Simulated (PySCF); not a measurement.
**C4H6F3N: density, localisation and related maps**

The calculation's input:

```
{"job": {"kind": "nmr", "xc": "PBE", "basis": "pcSseg-1", "pop": false}, "charge": 0, "multiplicity": 1}
C     -1.547361    -0.739233     0.299433
C     -0.373630     0.076735    -0.138589
C     -0.647663     1.192370    -1.095056
N      0.783113    -0.170957     0.265427
C      2.000142    -0.416885     0.720792
F      2.834454     0.669416     0.728335
F      2.631504    -1.355113    -0.003253
F      2.038655    -0.847463     2.016663
H     -1.860520    -1.378025    -0.525550
H     -2.383320    -0.092772     0.555170
H     -1.288695    -1.366606     1.147173
H     -1.182819     1.982962    -0.570670
H     -1.281079     0.845598    -1.908144
H      0.277219     1.599973    -1.491731
```

Command:

```sh
OMP_NUM_THREADS=1 python ens_run.py task.json out
```

Geometry: GFN2-xTB; a saddle point, not a minimum.

Level of theory: PySCF, PBE/pcSseg-1, SCF density, gas phase, non-relativistic.

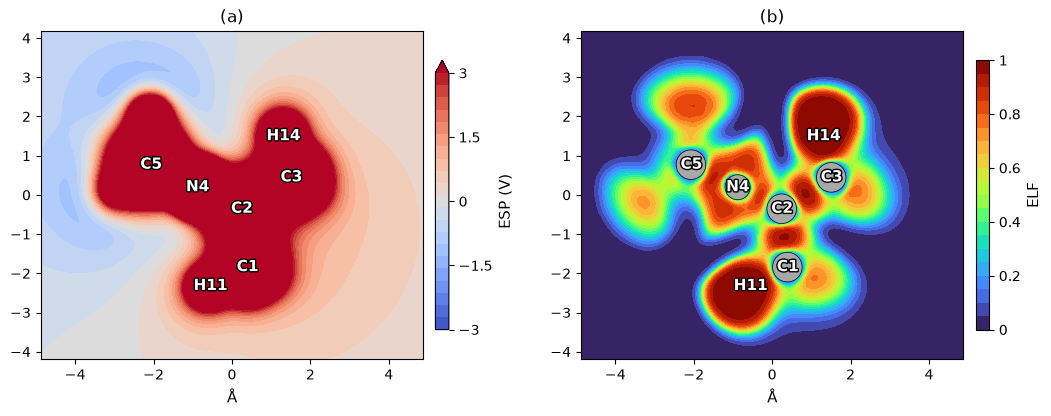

Figure 1. (a) electrostatic potential; (b) ELF on the plane of atoms C1, C2 and C3. Grey discs cover the atomic cores in the ELF map.

Question: Describe what can be read from this map.

Answer:
- The section cuts through C, N and H sites.
- C–N (1.25 Å): the ELF peaks at about 0.85 between the atoms: a multiple bond.
- C–C (1.49 Å): the ELF peaks at about 0.95 between the atoms; a covalent bond.
- C–H (1.09 Å): the ELF climbs to about 1 towards the hydrogen, as it does in any bond to H: a covalent bond by its length.
- C–N (1.32 Å): the ELF peaks at about 0.90 between the atoms: localised, covalent bonding.
- The ELF also peaks beside N4 and F6, away from the bonds: lone-pair regions.
- In this plane, outside the dense part of the molecule, the potential is most negative (−1.1 V) near F6, which lies off the plane.

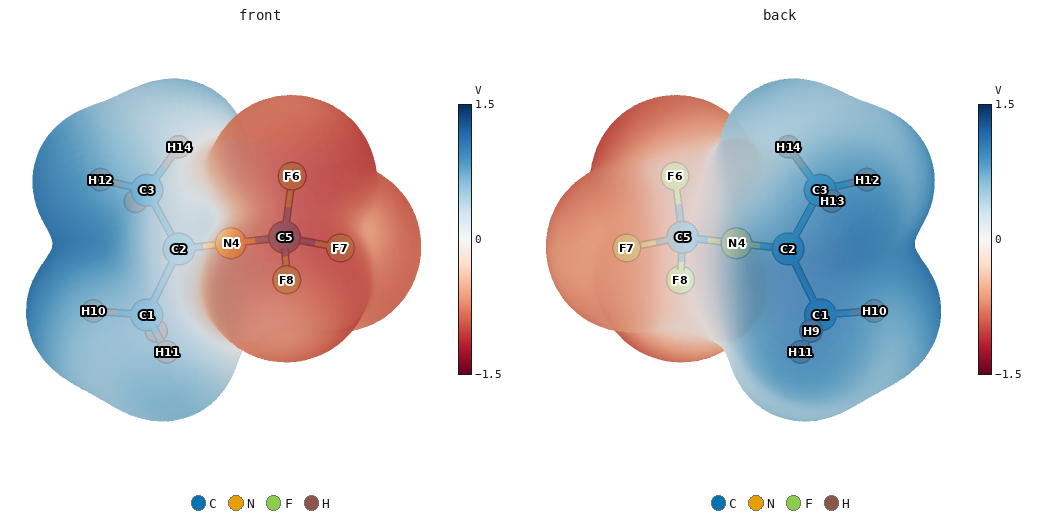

Figure 2. The electrostatic potential painted on the density surface at 0.001 e/bohr³, seen from the front and from behind; the colour scale runs from red (negative) to blue (positive).

Question: Describe the electrostatic potential map.

Answer: The most negative region (about −1.1 V) lies over F6 and F8, the most positive (about +1.1 V) over the C and H atoms.

Question: What dipole moment does the calculation give?

Answer: Its dipole moment is 4.78 D.

Time and hardware: the PBE/pcSseg-1 NMR shielding run behind this (14 atoms in its input) took 21 s of wall time on one thread of Intel Xeon 6975P-C, with a peak memory of 0.65 GiB. The host was shared with other jobs, which can slow a run.
